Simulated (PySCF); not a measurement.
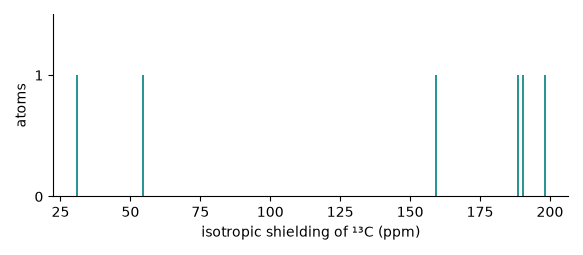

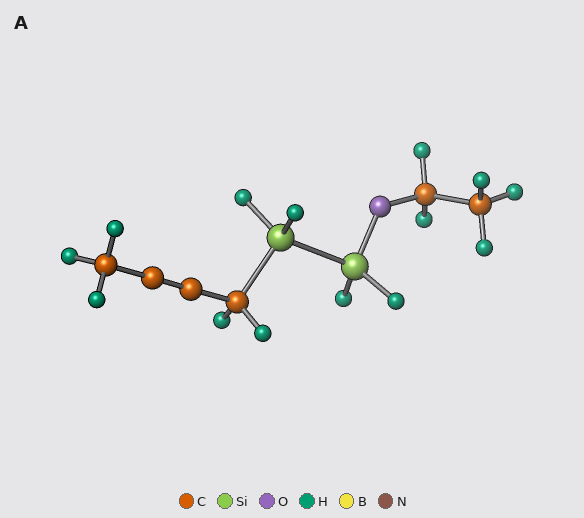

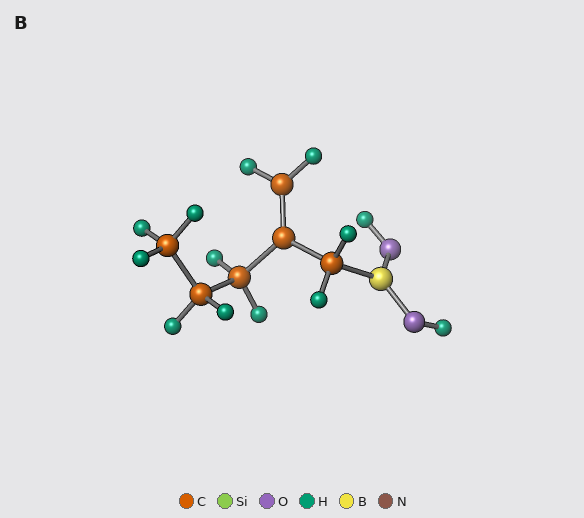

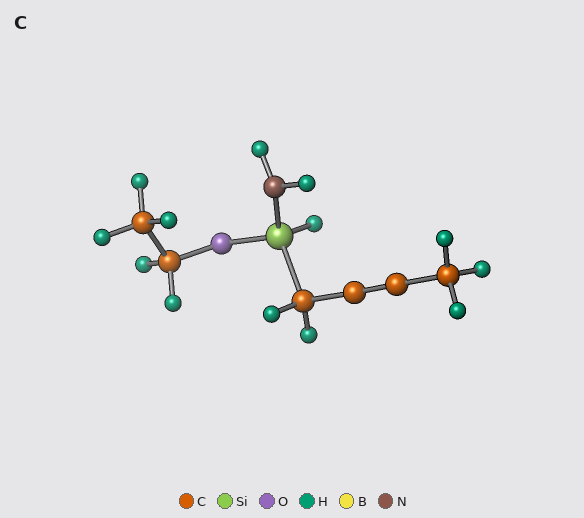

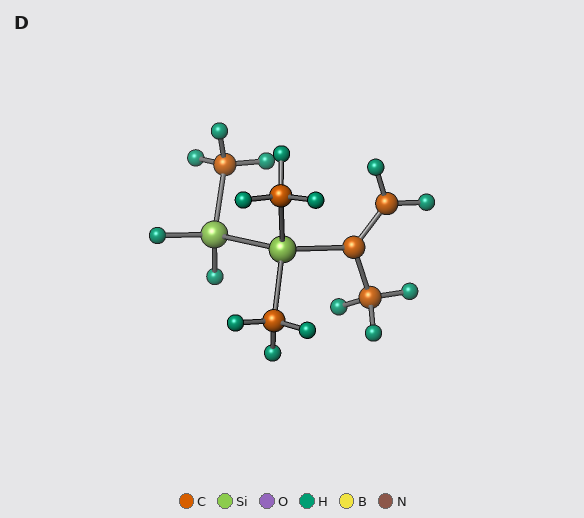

The sticks are computed shieldings of one of the molecules, for one fixed geometry (GFN2-xTB) with near-equal lines merged to their mean. Low shielding means a high chemical shift. Method: GIAO PBE0/pcSseg-1 NMR shielding, non-relativistic, gas phase (PySCF 2.14.0).

**Match the spectrum to a structure.**

D, `C=C(C)[Si](C)(C)[SiH2]C`. Its 6 C atoms give lines at 30.7, 54.7, 159.4, 188.6, 190.4, 198.1 ppm.

The geometry is semi-empirical. Around B, Si such bond lengths and angles can be off by a tenth of an ångström or more and by several degrees, and values that hang on the shape move with them.

Run times: 4 timed runs behind this (PBE0/pcSseg-1 NMR shielding; inputs of 22 to 24 atoms) took 91 s to 2.2 min of wall time each, on one thread of Arm Neoverse N1. The hosts were shared with other jobs, which can slow a run.
